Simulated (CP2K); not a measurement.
# C3H10OSi (SMILES CCC(O)[SiH3]): AM1

What is the energy change on altering one bond length of C3H10OSi at AM1? 

The results are computed with CP2K 2026.2.

5 further runs of the same task are left out: 3 that didn't finish, 2 set aside as unsound or not needed.

### 1 The system as given

C3H10OSi: 15 atoms, total charge 0, spin state singlet. SMILES: `CCC(O)[SiH3]`. Geometry: a rough force-field guess. This is one conformer, not always the lowest.

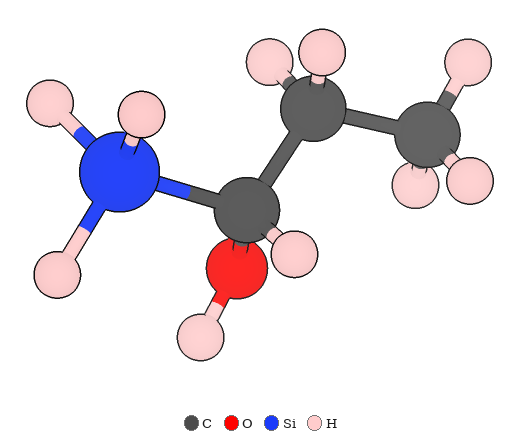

The structure, seen from a chosen angle (carbon dark grey, oxygen red, silicon blue, hydrogen pink).

### 2 Energy and forces at AM1

Input file molecule.xyz:

```xyz
15

C      1.511300    -1.171700    -1.038400
C      0.947100    -0.160400     0.008400
C     -0.612200     0.018900    -0.056300
O     -0.843500     0.530500    -1.353300
Si    -1.255300     1.028300     1.411200
H      1.253500    -0.746900    -2.062200
H      1.026800    -2.109800    -0.931200
H      2.585200    -1.231300    -0.962700
H      1.266300    -0.506700     1.037500
H      1.445300     0.812000    -0.126000
H     -1.053900    -0.972900     0.056500
H     -1.869400     0.541200    -1.404400
H     -2.780000     1.195700     1.261300
H     -0.993000     0.346600     2.724700
H     -0.650300     2.375800     1.464300
```

Input file job.inp:

```
&global
    project_name job
    run_type ENERGY_FORCE
    print_level MEDIUM
&end

&force_eval
    method QUICKSTEP
    &dft
        charge 0
        multiplicity 1
        &qs
            method AM1
            eps_default 1.0E-10
            &se
                &coulomb
                    cutoff [angstrom] 50
                    rc_range [angstrom] 0
                &end
                &exchange
                    cutoff [angstrom] 50
                    rc_range [angstrom] 0
                &end
            &end
        &end
        &poisson
            periodic NONE
            poisson_solver ANALYTIC
        &end
        ! self-consistent field
        &scf
            scf_guess ATOMIC
            eps_scf 1.0E-07
            max_scf 80
            added_mos 4
            &diagonalization
                algorithm STANDARD
            &end
            &mixing
                method DIRECT_P_MIXING
                alpha 0.4
            &end
        &end
        ! extra output
        &print
            &moments
                periodic F
                reference COM
                max_moment 1
            &end
            &mo ON
                energies T
                occupation_numbers T
                ndigits 6
                &each
                    qs_scf 0
                &end
                add_last NUMERIC
            &end
            &hirshfeld OFF
            &end
        &end
    &end
    &subsys
        ! box in angstrom
        &cell
            abc [angstrom] 15.4 14.5 14.8
            periodic NONE
        &end
        &topology
            coord_file_name molecule.xyz
            coord_file_format XYZ
            &center_coordinates
            &end
        &end
    &end
    &print
        &forces ON
        &end
    &end
&end
```

The run is started by

```
$ OMP_NUM_THREADS=1 cp2k.psmp -i job.inp > job.out 2>&1
```

The program printed:

```text
CP2K| version string:                                       CP2K version 2026.2
[...]
 GLOBAL| Method name                                                        CP2K
[...]
 GLOBAL| Run type                                                   ENERGY_FORCE
[...]
                             - Atoms:                                         15
[...]
                             - Spherical basis functions:                     30
[...]
 Number of electrons:                                                         32
[...]
     1 P_Mix/Diag. 0.40E+00    0.0     0.85319005       -25.5375113140 -2.55E+01
[...]
    21 DIIS/Diag.  0.37E-07    0.0     0.00000005       -34.0303089107  3.55E-14
  *** SCF run converged in    21 steps ***
  Core-core repulsion energy [eV]:                           2504.57440940782726
  Core Hamiltonian energy [eV]:                             -1427.15347878074044
  Two-electron integral energy [eV]:                        -4006.86545830721616
  Electronic energy [eV]:                                   -3430.58620793434875
  Total energy [eV]:                                         -926.01179852652115
  Atomic reference energy [eV]:                               923.62090872561430
  Heat of formation [kcal/mol]:                               -55.13523298296750
[...]
 SE_DIPOLE| Moment [Debye]          0.75320703       0.49698985      -0.93373331
 SE_DIPOLE| Derivative [a.u.]       0.00000000       0.00000000       0.00000000
 ENERGY| Total FORCE_EVAL ( QS ) energy [hartree]            -34.030308910710083
 FORCES| Atomic forces [hartree/bohr]
 FORCES|   Atom     x               y               z               |f|
 FORCES|      1 -3.30118676E-02  6.57384749E-02  2.00251349E-03   7.35889975E-02
 FORCES|      2 -7.97051920E-03 -2.32330767E-02 -5.56694383E-04   2.45685762E-02
 FORCES|      3  5.17839780E-02  6.67352269E-03  5.20689673E-03   5.24712117E-02
 FORCES|      4 -5.54991121E-02  9.44482230E-04  6.39480108E-03   5.58742961E-02
 FORCES|      5 -1.35138730E-02  2.93033943E-03  1.01819709E-03   1.38653661E-02
 FORCES|      6  2.43524000E-03 -5.29331292E-03  7.70075503E-03   9.65666524E-03
 FORCES|      7 -1.34803061E-02 -3.39415001E-02  4.82967734E-03   3.68384292E-02
 FORCES|      8  2.31547483E-02 -3.40461297E-03  4.79093161E-03   2.38890515E-02
 FORCES|      9 -8.70455516E-03 -9.24671807E-04 -5.50826818E-03   1.03424038E-02
 FORCES|     10  1.32752792E-03  1.09751768E-02 -6.31066300E-03   1.27295445E-02
 FORCES|     11 -9.22333786E-03 -1.99083707E-02 -2.17855606E-03   2.20490202E-02
 FORCES|     12  4.29041621E-02  2.80039206E-03 -5.48546743E-03   4.33439692E-02
 FORCES|     13  2.40773988E-02 -2.98912273E-03  1.94856415E-03   2.43403552E-02
[...]
```

It took 0.24 s on 1 thread of Arm Neoverse V2, shared host.

### 3 The distorted shape, same level

Input file molecule.xyz:

```xyz
15

C      1.408705    -1.170630    -1.043510
C      0.844505    -0.159330     0.003290
C     -0.714795     0.019970    -0.061410
O     -0.946095     0.531570    -1.358410
Si    -1.357895     1.029370     1.406090
H      1.150905    -0.745830    -2.067310
H      0.924205    -2.108730    -0.936310
H      2.482605    -1.230230    -0.967810
H      1.163705    -0.505630     1.032390
H      1.342705     0.813070    -0.131110
H     -1.156495    -0.971830     0.051390
H     -1.869400     0.541200    -1.404400
H     -2.882595     1.196770     1.256190
H     -1.095595     0.347670     2.719590
H     -0.752895     2.376870     1.459190
```

Input file run.inp:

```
&global
  project run
  run_type ENERGY_FORCE
  print_level MEDIUM
&end global
&force_eval
  method QUICKSTEP
  &dft
    # Quickstep
    &qs
      method AM1
      eps_default 1.0E-10
      &se
        &coulomb
          cutoff [angstrom] 50
          rc_range [angstrom] 0
        &end coulomb
        &exchange
          cutoff [angstrom] 50
          rc_range [angstrom] 0
        &end exchange
      &end se
    &end qs
    &poisson
      periodic NONE
      poisson_solver ANALYTIC
    &end poisson
    &scf
      scf_guess ATOMIC
      eps_scf 1.0E-07
      max_scf 80
      added_mos 4
      &diagonalization
        algorithm STANDARD
      &end diagonalization
      &mixing
        method DIRECT_P_MIXING
        alpha 0.4
      &end mixing
    &end scf
    &print
      &moments
        periodic F
        reference COM
        max_moment 1
      &end moments
      &mo ON
        energies T
        occupation_numbers T
        ndigits 6
        &each
          qs_scf 0
        &end each
        add_last NUMERIC
      &end mo
      &hirshfeld OFF
      &end hirshfeld
    &end print
  &end dft
  # atoms, cell and kinds
  &subsys
    &cell
      abc 15.4 14.5 14.8
      periodic NONE
    &end cell
    &topology
      coord_file_name molecule.xyz
      coord_file_format XYZ
      &center_coordinates
      &end center_coordinates
    &end topology
  &end subsys
  # extra output
  &print
    &forces ON
    &end forces
  &end print
&end force_eval
```

The run is started by

```
$ OMP_NUM_THREADS=1 cp2k.psmp -i run.inp -o run.out
```

The program printed:

```text
CP2K| version string:                                       CP2K version 2026.2
[...]
 GLOBAL| Method name                                                        CP2K
[...]
 GLOBAL| Run type                                                   ENERGY_FORCE
[...]
                             - Atoms:                                         15
[...]
                             - Spherical basis functions:                     30
[...]
 Number of electrons:                                                         32
[...]
     1 P_Mix/Diag. 0.40E+00    0.0     0.85346145       -25.4668391556 -2.55E+01
[...]
    21 DIIS/Diag.  0.37E-07    0.0     0.00000003       -34.0312735845 -1.63E-13
  *** SCF run converged in    21 steps ***
  Core-core repulsion energy [eV]:                           2511.60714244688052
  Core Hamiltonian energy [eV]:                             -1428.50114320962211
  Two-electron integral energy [eV]:                        -4018.28809574322986
  Electronic energy [eV]:                                   -3437.64519108123750
  Total energy [eV]:                                         -926.03804863435676
  Atomic reference energy [eV]:                               923.62090872561430
  Heat of formation [kcal/mol]:                               -55.74057489826236
[...]
 SE_DIPOLE| Moment [Debye]          0.68074862       0.50505843      -0.97054089
 SE_DIPOLE| Derivative [a.u.]       0.00000000       0.00000000       0.00000000
 ENERGY| Total FORCE_EVAL ( QS ) energy [hartree]            -34.031273584464671
 FORCES| Atomic forces [hartree/bohr]
 FORCES|   Atom     x               y               z               |f|
 FORCES|      1 -3.30325290E-02  6.57302421E-02  1.99092773E-03   7.35906005E-02
 FORCES|      2 -8.09078660E-03 -2.32575818E-02 -4.54839022E-04   2.46289020E-02
 FORCES|      3  5.50554421E-02  4.83457388E-03  9.98964157E-03   5.61628680E-02
 FORCES|      4  2.31187180E-02  5.79582682E-04  9.06195553E-03   2.48380771E-02
 FORCES|      5 -1.36329630E-02  3.06633244E-03  1.25295569E-03   1.40296106E-02
 FORCES|      6  2.42355745E-03 -5.28039674E-03  7.70471572E-03   9.64981165E-03
 FORCES|      7 -1.34777935E-02 -3.39468217E-02  4.83207125E-03   3.68427270E-02
 FORCES|      8  2.31529510E-02 -3.39772267E-03  4.79747974E-03   2.38876426E-02
 FORCES|      9 -8.71427936E-03 -9.26552415E-04 -5.50402482E-03   1.03485001E-02
 FORCES|     10  1.29191331E-03  1.09800811E-02 -6.33167477E-03   1.27405387E-02
 FORCES|     11 -9.28362669E-03 -2.01128287E-02 -2.14607900E-03   2.22557242E-02
 FORCES|     12 -3.86420867E-02  5.10339184E-03 -1.32977096E-02   4.11835472E-02
 FORCES|     13  2.40708454E-02 -2.97140209E-03  2.00530440E-03   2.43363119E-02
[...]
```

Wall time 0.24 s (1 thread of Arm Neoverse V2, shared host).

### 4 Results

At AM1:

```
                                                          quantity           value
                                         first shape: total energy    -34.03031 Eh
                                        first shape: dipole moment          1.30 D
                                          first shape: HOMO energy       -10.27 eV
                                          first shape: LUMO energy         1.15 eV
                                        first shape: HOMO–LUMO gap        11.42 eV
            first shape: heat of formation at this unrelaxed shape  -55.1 kcal/mol
                             first shape: largest force on an atom      3.784 eV/Å
                                     distorted shape: total energy    -34.03127 Eh
                                    distorted shape: dipole moment          1.29 D
                                      distorted shape: HOMO energy       -10.32 eV
                                      distorted shape: LUMO energy         1.13 eV
                                    distorted shape: HOMO–LUMO gap        11.45 eV
        distorted shape: heat of formation at this unrelaxed shape  -55.7 kcal/mol
                         distorted shape: largest force on an atom      3.784 eV/Å
energy change with the O4–H12 bond shortened from 1.027 to 0.924 Å       -0.026 eV
```

With the O4–H12 bond shortened from 1.027 to 0.924 Å the energy falls by 0.03 eV (2.5 kJ/mol). The first shape isn't relaxed at this level, so the change isn't measured from a minimum. The largest force (first shape) is 3.78 eV/Å: the shape isn't a stationary point for this species at this level.
